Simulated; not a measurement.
**SrCl2 (111) on Al(111): work function and capacitance**

Wanted: Δφ, ε and EOT of SrCl2 (111) on Al(111).

Method: plane-wave DFT, PBE-D3(BJ), built-in PAW.

### 1. Starting point

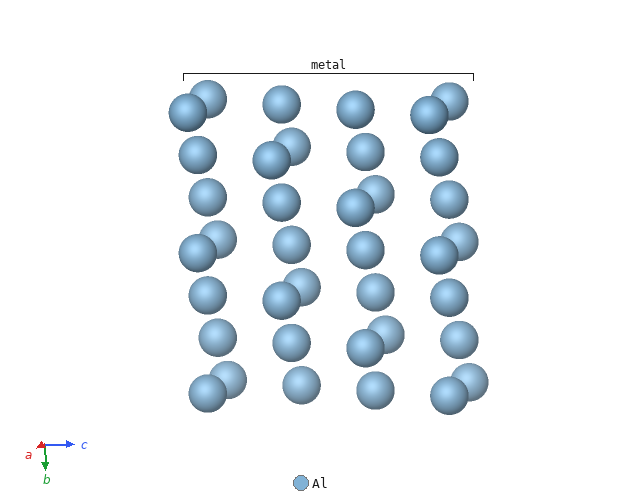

The starting structure, seen from the side, with the c axis across the page (aluminium light blue). 1×2×1 cells are drawn. Some periodic images of atoms are drawn too.

The cell holds 12 atoms: 12 Al. Cell: a = 4.936 Å, b = 4.936 Å, c = 25.043 Å, α = 90.0°, β = 90.0°, γ = 120.0°. Vacuum lies along c.

### 2. The bare metal

The metal alone, strained to the film's lattice, gives the work function from which the change is counted. The dipole correction removes the false field that a one-sided slab makes across the periodic vacuum, so each face gets a flat vacuum level of its own.

The input, input.yaml:

```yaml
crystal:
  lattice:
    - [4.93560533, 0.0, 0.0]
    - [-2.46780267, 4.2743596, 0.0]
    - [0.0, 0.0, 25.0427753112]
  atoms:
    - { symbol: Al, position: [0.0, 0.0, 0.3593850876] }
    - { symbol: Al, position: [0.33333333, 0.66666667, 0.3593850876] }
    - { symbol: Al, position: [0.66666667, 0.33333333, 0.3593850876] }
    - { symbol: Al, position: [0.0, 0.33333333, 0.4531283625] }
    - { symbol: Al, position: [0.33333333, 0.0, 0.4531283625] }
    - { symbol: Al, position: [0.66666667, 0.66666667, 0.4531283625] }
    - { symbol: Al, position: [0.0, 0.66666667, 0.5468716375] }
    - { symbol: Al, position: [0.33333333, 0.33333333, 0.5468716375] }
    - { symbol: Al, position: [0.66666667, 0.0, 0.5468716375] }
    - { symbol: Al, position: [0.0, 0.0, 0.6406149124] }
    - { symbol: Al, position: [0.33333333, 0.66666667, 0.6406149124] }
    - { symbol: Al, position: [0.66666667, 0.33333333, 0.6406149124] }
kpoints:
  mp_grid: { grid: [12, 12, 1] }
hamiltonian:
  xc: pbe
  dispersion: d3bj
scf:
  occupations: { method: fermi_dirac, width: 0.1 }
  convergence: { dr2_threshold: 1.0e-09 }
efield:
  axis: 3
  dipole_correction: true
  ramp_position: 0.97
  ramp_width: 0.06
relax:
  f_tol: 0.01
  max_steps: 90
  constraints: [{ sites: [0, 1, 2, 3, 4, 5] }]
output:
  write_potential: true
  write_density: true
  volumetric_format: npy
```

Started as:

```sh
$ dft run input.yaml --threads 4 --pin off --max-ram 12288MiB --backend cpu --events-out ev --progress --plain --runs-dir out
```

Numbers of over 12 decimals in the logs are rounded to 6 here.

What it wrote:

```text
Engine: dft, aarch64-unknown-linux-gnu
Pseudopotentials: kind: paw
Pseudopotential: Al, paw, valence charge 3, recommended cutoff 420 eV (normal), Al.paw
Functional definition: PBE
  parameter kappa = 0.804
  parameter beta = 0.066725
  exchange = pbe_x(kappa = kappa, mu = beta*pi^2/3)
  correlation = pbe_c(beta = beta)
Crystal: 12 atoms, lattice volume = 528.316 Å³
Basis set: ecut = 420 eV, 10361 PW (Γ), exchange–correlation on 72×72×360 points (8 copies of the dense FFT grid, shifted against one another)
Bands: 30, of which v1, the nominal top of the filled ones, is band 18 counted from 1 (17 counted from 0)
Symmetry: 18 space group operations
k-points: 19 of 144 (time reversal used)
Non-local potential: Al, projectors of the file, l = 0: 2, l = 1: 2, l = 2: 1
PAW form: soft (Blöchl's): semilocal exchange-correlation on the pseudo side does not see the compensation charge
PAW one-centre angular grid: Al, 110 points (default); XC on 64 Gauss nodes
Initial density: superposition of atomic densities (neutral atoms: chi_scale 0, normalization atom), corrected by the library's trained network
Initial wavefunctions: pseudopotential atomic-orbital guess
Functional: x = pbe(κ = 0.804, μ = 0.219515), c = pbe(β = 0.066725)
SCF iter   1: F=—  HF=-6450.928514 eV  |F-HF|=—  |Δ(HF+E_count)|=         —  Δρ=1.29e-3  dr2=1.22e-1  ethr=1.77e-3  p=0.000 e·Å  D=9.08e-15 V/Å  ΔV_dip=-0.00 eV  dr2_dipole=4.99e-8  V_vac-E_F(+/−)=3.97/3.97 eV  ⟨swp⟩=9.2  Hψ=3636  notcnv=0  defer=1
efield: sawtooth ramp at fractional position 0.9700 (set: `efield.ramp_position`, or a place that a band, a saddle search or an elastic batch's reference lends), width 0.0600; the density the first Hamiltonian is built on has a dipole p = 0.000 e·Å; the dipole correction subtracts the counter field D = 9.08e-15 V/Å, which shifts the + side's vacuum level by -0.00 eV against the − side's; the planar-averaged density in the ramp window peaks in size at 7.4e-6 e/Å³
preconditioner: auto → LDOS  [metal: Δε(μ)=0.038 eV  Ē_g=6.261 eV  σ=0.100 eV  W_gap=0.09  n_scr=54 (ndim 8)  ℏωp=9.7 eV  f_vac=0.517  D(μ)=6.37/eV (n_scr^D=16)  β→1.0]
SCF iter   2: F=—  HF=-6450.922687 eV  |F-HF|=—  |Δ(HF+E_count)|=   5.83e-3  Δρ=3.68e-4  dr2=2.62e-3  ethr=3.39e-4  p=0.000 e·Å  D=1.16e-6 V/Å  ΔV_dip=-0.00 eV  dr2_dipole=3.96e-8  V_vac-E_F(+/−)=4.07/4.07 eV  ⟨swp⟩=2.1  Hψ=744  notcnv=0  defer=4
SCF iter   3: F=—  HF=-6450.923194 eV  |F-HF|=—  |Δ(HF+E_count)|=   5.06e-4  Δρ=1.02e-4  dr2=1.97e-4  ethr=7.27e-6  p=0.000 e·Å  D=1.56e-6 V/Å  ΔV_dip=-0.00 eV  dr2_dipole=2.82e-12  V_vac-E_F(+/−)=4.07/4.07 eV  ⟨swp⟩=2.6  Hψ=970  notcnv=0  defer=4
SCF iter   4: F=—  HF=-6450.923208 eV  |F-HF|=—  |Δ(HF+E_count)|=   1.45e-5  Δρ=2.33e-5  dr2=1.09e-5  ethr=5.48e-7  p=-0.000 e·Å  D=-1.91e-7 V/Å  ΔV_dip=0.00 eV  dr2_dipole=6.25e-11  V_vac-E_F(+/−)=4.07/4.07 eV  ⟨swp⟩=2.6  Hψ=975  notcnv=0  defer=4
SCF iter   5: F=—  HF=-6450.923284 eV  |F-HF|=—  |Δ(HF+E_count)|=   7.62e-5  Δρ=8.65e-6  dr2=6.64e-7  ethr=3.04e-8  p=0.000 e·Å  D=2.27e-8 V/Å  ΔV_dip=-0.00 eV  dr2_dipole=1.55e-12  V_vac-E_F(+/−)=4.06/4.06 eV  ⟨swp⟩=2.6  Hψ=981  notcnv=0  defer=4
SCF iter   6: F=—  HF=-6450.923267 eV  |F-HF|=—  |Δ(HF+E_count)|=   1.72e-5  Δρ=2.07e-6  dr2=8.96e-8  ethr=1.85e-9  p=0.000 e·Å  D=1.98e-8 V/Å  ΔV_dip=-0.00 eV  dr2_dipole=8.25e-15  V_vac-E_F(+/−)=4.06/4.06 eV  ⟨swp⟩=2.5  Hψ=983  notcnv=0  defer=5
SCF iter   7: F=—  HF=-6450.923267 eV  |F-HF|=—  |Δ(HF+E_count)|=   4.42e-8  Δρ=3.88e-7  dr2=3.15e-9  ethr=2.49e-10  p=-0.000 e·Å  D=-1.18e-8 V/Å  ΔV_dip=0.00 eV  dr2_dipole=6.65e-14  V_vac-E_F(+/−)=4.06/4.06 eV  ⟨swp⟩=2.9  Hψ=933  notcnv=0  defer=5
SCF iter   8: F=-6450.923267 eV  HF=-6450.923267 eV  |F-HF|=1.27e-10  |Δ(HF+E_count)|=   3.62e-9  Δρ=4.77e-8  dr2=1.09e-10  ethr=2.78e-12  p=0.000 e·Å  D=1.20e-8 V/Å  ΔV_dip=-0.00 eV  dr2_dipole=2.42e-15  V_vac-E_F(+/−)=4.06/4.06 eV  ⟨swp⟩=9.3  Hψ=3401  notcnv=0
SCF 1 converged in 8 iterations: F = -6450.923267 eV  dr2 = 1.09e-10
  greatest PAW one-centre occupation: 0.464 electrons in one spin orbital (limit 2), on the Al atom at site 2 (counted from 0), in its partial waves of l = 0
relax step   1: F+E_penalty+E_count = -6450.92326713 eV  Δ(F+E_penalty+E_count) = +0.000e0 eV  max|allowed force component| = 1.328e-1 eV/Å  Δτ_max = 0.0000 Å  (8 SCF iters, accepted)
Initial density: handed on by an earlier stage of this run
Initial wavefunctions: those handed on with the density
iter 1 solved again at ethr=1.03e-3 eV; its pass at ethr=3.10e-3 eV (dr2=3.71e-1 eV) is discarded
SCF iter   1: F=—  HF=-6450.989692 eV  |F-HF|=—  |Δ(HF+E_count)|=         —  Δρ=2.60e-3  dr2=3.83e-1  ethr=1.03e-3  p=0.000 e·Å  D=9.69e-9 V/Å  ΔV_dip=-0.00 eV  dr2_dipole=2.75e-2  V_vac-E_F(+/−)=4.09/4.09 eV  ⟨swp⟩=1.1  Hψ=2867  notcnv=0  defer=6
efield: sawtooth ramp at fractional position 0.9700 (set: `efield.ramp_position`, or a place that a band, a saddle search or an elastic batch's reference lends), width 0.0600; the density the first Hamiltonian is built on has a dipole p = 0.000 e·Å; the dipole correction subtracts the counter field D = 9.69e-9 V/Å, which shifts the + side's vacuum level by -0.00 eV against the − side's; the planar-averaged density in the ramp window peaks in size at 1.8e-7 e/Å³
preconditioner: auto → LDOS  [metal: Δε(μ)=0.009 eV  Ē_g=6.332 eV  σ=0.100 eV  W_gap=0.02  n_scr=54 (ndim 8)  ℏωp=9.7 eV  f_vac=0.523  D(μ)=5.78/eV (n_scr^D=10)  β→1.0]
SCF iter   2: F=—  HF=-6450.956261 eV  |F-HF|=—  |Δ(HF+E_count)|=   3.34e-2  Δρ=7.83e-4  dr2=1.22e-2  ethr=1.03e-3  p=0.001 e·Å  D=4.29e-4 V/Å  ΔV_dip=-0.01 eV  dr2_dipole=2.69e-3  V_vac-E_F(+/−)=4.02/4.03 eV  ⟨swp⟩=2.2  Hψ=709  notcnv=0  defer=6
SCF iter   3: F=—  HF=-6450.957142 eV  |F-HF|=—  |Δ(HF+E_count)|=   8.81e-4  Δρ=2.02e-4  dr2=8.62e-4  ethr=3.39e-5  p=-0.000 e·Å  D=-1.18e-4 V/Å  ΔV_dip=0.00 eV  dr2_dipole=2.16e-5  V_vac-E_F(+/−)=4.02/4.02 eV  ⟨swp⟩=2.4  Hψ=912  notcnv=0  defer=6
SCF iter   4: F=—  HF=-6450.957198 eV  |F-HF|=—  |Δ(HF+E_count)|=   5.59e-5  Δρ=4.28e-5  dr2=3.43e-5  ethr=2.39e-6  p=-0.000 e·Å  D=-1.47e-4 V/Å  ΔV_dip=0.00 eV  dr2_dipole=2.31e-6  V_vac-E_F(+/−)=4.02/4.01 eV  ⟨swp⟩=2.5  Hψ=901  notcnv=0  defer=6
SCF iter   5: F=—  HF=-6450.957304 eV  |F-HF|=—  |Δ(HF+E_count)|=   1.07e-4  Δρ=1.49e-5  dr2=1.74e-6  ethr=9.53e-8  p=-0.001 e·Å  D=-2.76e-4 V/Å  ΔV_dip=0.01 eV  dr2_dipole=3.22e-7  V_vac-E_F(+/−)=4.02/4.01 eV  ⟨swp⟩=2.4  Hψ=928  notcnv=0  defer=6
[...]
SCF iter   4: F=—  HF=-6450.958230 eV  |F-HF|=—  |Δ(HF+E_count)|=   1.43e-4  Δρ=8.34e-6  dr2=2.22e-6  ethr=2.08e-7  p=-0.001 e·Å  D=-4.62e-4 V/Å  ΔV_dip=0.01 eV  dr2_dipole=1.37e-7  V_vac-E_F(+/−)=4.03/4.01 eV  ⟨swp⟩=2.0  Hψ=727  notcnv=0  defer=10
SCF iter   5: F=—  HF=-6450.958214 eV  |F-HF|=—  |Δ(HF+E_count)|=   1.61e-5  Δρ=1.56e-6  dr2=4.11e-8  ethr=6.18e-9  p=-0.001 e·Å  D=-4.63e-4 V/Å  ΔV_dip=0.01 eV  dr2_dipole=7.51e-10  V_vac-E_F(+/−)=4.03/4.01 eV  ⟨swp⟩=2.4  Hψ=945  notcnv=0  defer=10
SCF iter   6: F=—  HF=-6450.958214 eV  |F-HF|=—  |Δ(HF+E_count)|=   5.09e-8  Δρ=4.96e-7  dr2=5.61e-9  ethr=1.14e-10  p=-0.001 e·Å  D=-4.67e-4 V/Å  ΔV_dip=0.01 eV  dr2_dipole=8.12e-11  V_vac-E_F(+/−)=4.03/4.01 eV  ⟨swp⟩=2.8  Hψ=1087  notcnv=0  defer=10
SCF iter   7: F=-6450.958214 eV  HF=-6450.958214 eV  |F-HF|=6.32e-10  |Δ(HF+E_count)|=   2.84e-9  Δρ=1.72e-7  dr2=7.12e-10  ethr=2.78e-12  p=-0.001 e·Å  D=-4.67e-4 V/Å  ΔV_dip=0.01 eV  dr2_dipole=1.23e-11  V_vac-E_F(+/−)=4.03/4.01 eV  ⟨swp⟩=8.4  Hψ=3250  notcnv=0
SCF 3 converged in 7 iterations: F = -6450.958214 eV  dr2 = 7.12e-10
relax step   3: F+E_penalty+E_count = -6450.95821420 eV  Δ(F+E_penalty+E_count) = -9.244e-4 eV  max|allowed force component| = 1.236e-2 eV/Å  Δτ_max = 0.0140 Å  (7 SCF iters, accepted)
SCF iter   1: F=—  HF=-6450.958154 eV  |F-HF|=—  |Δ(HF+E_count)|=         —  Δρ=5.08e-5  dr2=1.38e-4  ethr=4.90e-6  p=-0.001 e·Å  D=-4.67e-4 V/Å  ΔV_dip=0.01 eV  dr2_dipole=1.50e-5  V_vac-E_F(+/−)=4.03/4.01 eV  ⟨swp⟩=2.2  Hψ=1121  notcnv=0  defer=10
efield: sawtooth ramp at fractional position 0.9700 (set: `efield.ramp_position`, or a place that a band, a saddle search or an elastic batch's reference lends), width 0.0600; the density the first Hamiltonian is built on has a dipole p = -0.001 e·Å; the dipole correction subtracts the counter field D = -4.67e-4 V/Å, which shifts the + side's vacuum level by +0.01 eV against the − side's; the planar-averaged density in the ramp window peaks in size at 1.3e-7 e/Å³
preconditioner: auto → LDOS  [metal: Δε(μ)=0.016 eV  Ē_g=6.308 eV  σ=0.100 eV  W_gap=0.04  n_scr=54 (ndim 8)  ℏωp=9.7 eV  f_vac=0.522  D(μ)=5.92/eV (n_scr^D=10)  β→1.0]
SCF iter   2: F=—  HF=-6450.958135 eV  |F-HF|=—  |Δ(HF+E_count)|=   1.90e-5  Δρ=3.51e-5  dr2=2.04e-5  ethr=3.83e-7  p=-0.001 e·Å  D=-4.73e-4 V/Å  ΔV_dip=0.01 eV  dr2_dipole=3.58e-8  V_vac-E_F(+/−)=4.03/4.01 eV  ⟨swp⟩=2.7  Hψ=1052  notcnv=0  defer=10
SCF iter   3: F=—  HF=-6450.958279 eV  |F-HF|=—  |Δ(HF+E_count)|=   1.45e-4  Δρ=6.17e-6  dr2=1.12e-6  ethr=5.65e-8  p=-0.001 e·Å  D=-4.42e-4 V/Å  ΔV_dip=0.01 eV  dr2_dipole=8.68e-8  V_vac-E_F(+/−)=4.03/4.01 eV  ⟨swp⟩=2.4  Hψ=885  notcnv=0  defer=10
SCF iter   4: F=—  HF=-6450.958262 eV  |F-HF|=—  |Δ(HF+E_count)|=   1.75e-5  Δρ=1.44e-6  dr2=4.17e-8  ethr=3.12e-9  p=-0.001 e·Å  D=-4.34e-4 V/Å  ΔV_dip=0.01 eV  dr2_dipole=2.91e-9  V_vac-E_F(+/−)=4.03/4.02 eV  ⟨swp⟩=2.3  Hψ=928  notcnv=0  defer=10
SCF iter   5: F=-6450.958262 eV  HF=-6450.958262 eV  |F-HF|=5.23e-9  |Δ(HF+E_count)|=   3.54e-8  Δρ=3.70e-7  dr2=9.49e-10  ethr=2.78e-12  p=-0.001 e·Å  D=-4.33e-4 V/Å  ΔV_dip=0.01 eV  dr2_dipole=2.72e-14  V_vac-E_F(+/−)=4.03/4.02 eV  ⟨swp⟩=7.8  Hψ=3868  notcnv=0
SCF 4 converged in 5 iterations: F = -6450.958262 eV  dr2 = 9.49e-10
relax step   4: F+E_penalty+E_count = -6450.95826200 eV  Δ(F+E_penalty+E_count) = -4.780e-5 eV  max|allowed force component| = 1.196e-4 eV/Å  Δτ_max = 0.0023 Å  (5 SCF iters, accepted)
NSCF: frozen V_eff on 19 k-points
the band table was solved once a step of the walk had ended and its energy, with any forces and stress, was formed, with the checks that follow a solve (3619 applications of the Hamiltonian). They found nothing against the state; the energy, forces and stress were not computed again (output.eigenvalues in the input reference)
WARN: The output density's exchange-correlation potential varies sharply where the density is thin. Do not read a vacuum level from v_tot or v_xc, or from such a field of the output density. On a cell that repeats whose density bears no net charge and no dipole along the vacuum's axis use v_es (v_loc + v_h of the components); under efield.dipole_correction with no amplitude use v_es + v_field, which holds any externa [...]
SCF converged after 5 iterations
Free energy (F): -6450.958262 eV
Harris-Foulkes:  -6450.958262 eV  (|F-HF|=5.23e-9)
Internal energy: -6450.766931 eV  (E = F + TS)
E sigma→0 (E₀):  -6450.862597 eV
Entropy (-TS):   -0.191331 eV (-15.944 meV/atom)
Fermi energy:    0.505279 eV
Dipole field:    D = -0.000433 V/Å  (p = -0.001264 e·Å, saw-weighted, corrected)
Work function:   Φ+ = 4.0259 eV   Φ− = 4.0151 eV
Levels:          The Fermi level and band energies are counted from a zero that moves with the ramp; work functions are not
--- Per-component energies (eV) ---
  E_band       = -133.374900
  E_kinetic    = 265.278395
  E_local      = -9226.140367  (includes V_loc(G=0)·N_el)
  E_nonlocal   = 125.601838
  E_hartree    = 4543.123151
  E_xc         = -471.614622
  E_vxc        = -340.413053  (∫ρ·V_xc dr)
  E_paw        = -5608.004874  (= ΣΔE_a)
  E_vpaw       = -43.947684  (= ΣTr[D̂ρ^β])
  E_aug_tail   = -0.000026  (compensation charges beyond the density's cutoff)
  E_efield     = 0.000000  (sawtooth field / dipole correction)
  E_vefield    = -0.000850  (∫n·V_field dr)
  E_ewald      = 3924.084868
  E_disp       = -3.095294  (pairwise vdW)
  E_smearing   = -0.191331  (= −TS)
  E_closure    = 0.000000  (closes the sum)
  Σ components = -6450.958262   (vs F -6450.958262, Δ=0.00e0)
--- Forces (eV/Å), atoms counted from 1 ---
  atom   1  Al     0.00000000     0.00000000     0.11016090
  atom   2  Al     0.00000000     0.00000000     0.11016090
  atom   3  Al     0.00000000     0.00000000     0.11016090
  atom   4  Al    -0.00000000     0.00000000    -0.11029186
  atom   5  Al    -0.00000000     0.00000000    -0.11029186
  atom   6  Al    -0.00000000     0.00000000    -0.11029186
  atom   7  Al     0.00000000     0.00000000     0.00000653
  atom   8  Al     0.00000000     0.00000000     0.00000653
  atom   9  Al     0.00000000    -0.00000000     0.00000653
  atom  10  Al    -0.00000000    -0.00000000     0.00011956
  atom  11  Al     0.00000000    -0.00000000     0.00011956
  atom  12  Al    -0.00000000    -0.00000000     0.00011956
  max |Σ_I F_I| component: 1.46e-5 eV/Å
--- Band table (eV; the first three rows and the last of 19) ---
  k-point 0: bands = [... 14 lower, -1.5596, -1.4277, -1.4277, -0.1518, -0.1518, -0.1486, -0.1486, 0.0741, ... 8 higher]
  k-point 1: bands = [... 14 lower, -1.2695, -0.8715, -0.8434, -0.6191, -0.2107, -0.1145, 0.1265, 0.4094, ... 8 higher]
  k-point 2: bands = [... 14 lower, -1.1323, -0.6341, -0.3650, 0.0110, 0.0667, 0.2832, 0.5565, 0.8046, ... 8 higher]
  k-point 18: bands = [... 14 lower, -0.4832, 0.1030, 0.1030, 0.1030, 1.1467, 1.1467, 1.1467, 2.5888, ... 8 higher]
--- Relaxed structure (4 steps of the walk, 4 accepted, 0 SCFs on fresh bases) ---
  F+E_penalty+E_count = -6450.95826200 eV   max|allowed force component| = 1.196e-4 eV/Å
  atoms:
    - { symbol: Al, position: [0.0, 0.0, 0.3593850876] }
    - { symbol: Al, position: [0.333333, 0.666667, 0.3593850876] }
    - { symbol: Al, position: [0.666667, 0.333333, 0.3593850876] }
    - { symbol: Al, position: [0.0, 0.333333, 0.453128] }
    - { symbol: Al, position: [0.333333, 0, 0.453128] }
    - { symbol: Al, position: [0.666667, 0.666667, 0.453128] }
    - { symbol: Al, position: [0.0, 0.666667, 0.543321] }
    - { symbol: Al, position: [0.333333, 0.333333, 0.543321] }
    - { symbol: Al, position: [0.666667, 6.666664731810541e-19, 0.543321] }
    - { symbol: Al, position: [-9.694066111119944e-19, 9.69406613076103e-19, 0.635452] }
    - { symbol: Al, position: [0.333333, 0.666667, 0.635452] }
    - { symbol: Al, position: [0.666667, 0.333333, 0.635452] }
```

Elapsed: 23 s, on 4 threads of Arm Neoverse V1, shared host; peak memory 0.87 GiB.

Step by step:

| step | energy less that of the first step (eV) | largest force component (eV/Å) |
| --- | --- | --- |
| 1 | 0.0000 | 0.1328 |
| 2 | -0.0340 | 0.0602 |
| 3 | -0.0349 | 0.0124 |
| 4 | -0.0350 | 0.0001 |

Forces are held to the 18 operations that the run works with; a distortion that breaks them can't arise in this run.

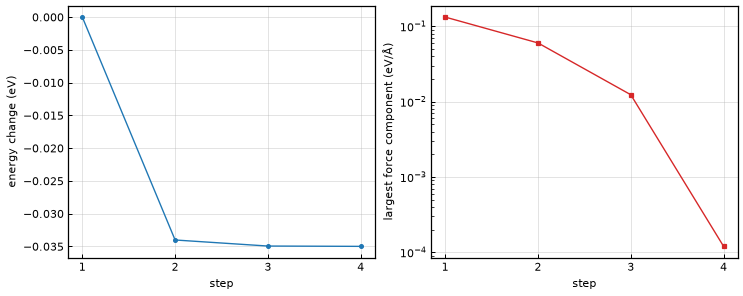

Energy and largest force along the relaxation.

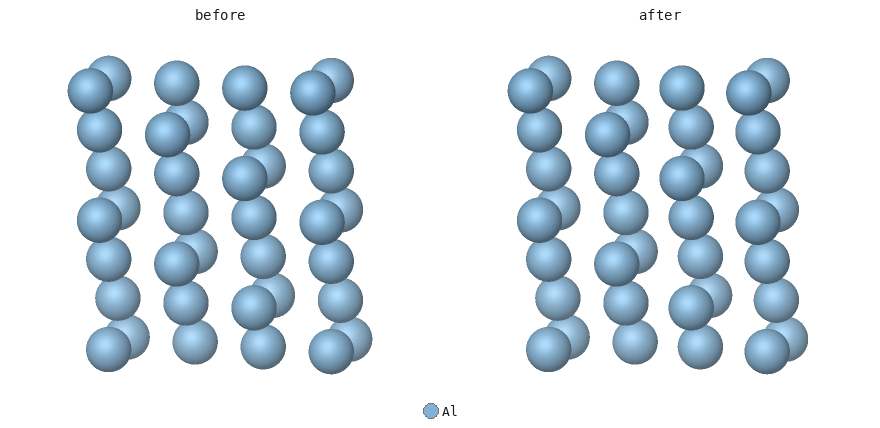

Before and after, at one scale.

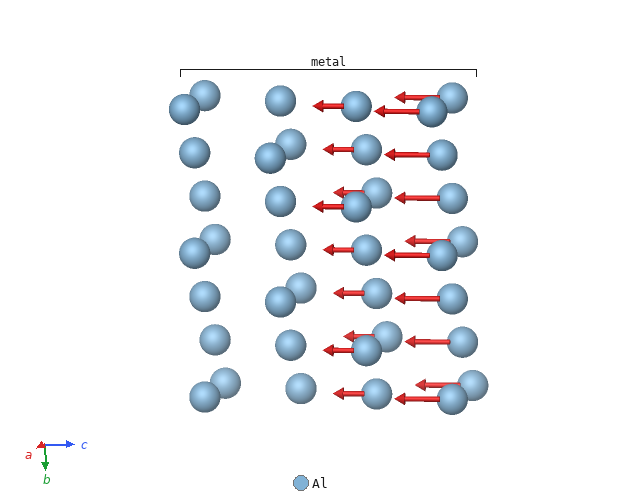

Displacements in the relaxation, exaggerated; the longest in the cell stands for 0.13 Å. 1×2×1 cells are drawn. Some periodic images of atoms are drawn too.

The atoms that moved most (Å):

| atom | dx | dy | dz | length |
| --- | --- | --- | --- | --- |
| Al11 | 0.000 | 0.000 | -0.129 | 0.129 |
| Al12 | 0.000 | 0.000 | -0.129 | 0.129 |
| Al10 | 0.000 | 0.000 | -0.129 | 0.129 |
| Al7 | 0.000 | 0.000 | -0.089 | 0.089 |
| Al8 | 0.000 | 0.000 | -0.089 | 0.089 |
| Al9 | 0.000 | 0.000 | -0.089 | 0.089 |

Numbers from this step:

```yaml
energy_at_zero_smearing: -6450.8626 eV
work_function_upper_face: 4.026 eV
dipole_along_the_normal: -0.001264 e·Å
```

Running mean over 2.348 and then 4.03 Å of the planar mean; the ramp of the sawtooth is left out. Electron's electrostatic potential energy less the Fermi level against z:

| z (Å) | electron's electrostatic potential energy less the Fermi level (eV) |
| --- | --- |
| 4 | 4.00 |
| 6 | 3.11 |
| 8 | -0.841 |
| 10 | -4.31 |
| 12 | -4.79 |
| 14 | -4.80 |
| 16 | -2.78 |
| 18 | 1.47 |
| 20 | 3.93 |

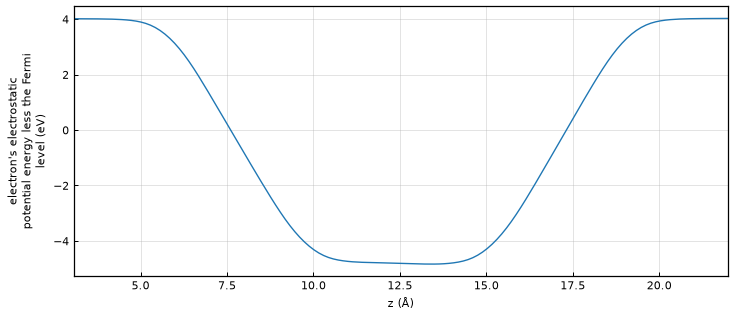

Electron's electrostatic potential energy less the Fermi level against z.

The relaxation took 4 steps and lowered the energy by 0.035 eV; the largest force on the free atoms ends at 1.2e-4 eV/Å.

The work function of the upper face is 4.03 eV.

[end of part 1 of 5]

[Logs are printed without paths, hosts, clocks, repeated set-up lines and the standing remarks that a program may print on its own settings, such as how far it seeks lower states.]

[Hosts, paths, dates, database ids (printed as entryN), source tags and the programs' standing remarks are cut or masked in the printed files.]

[Maps of the electrostatic potential energy from the program leave out the sawtooth potential of an applied field or a dipole correction, so their vacuum need not be flat; planar profiles and work functions include it.]
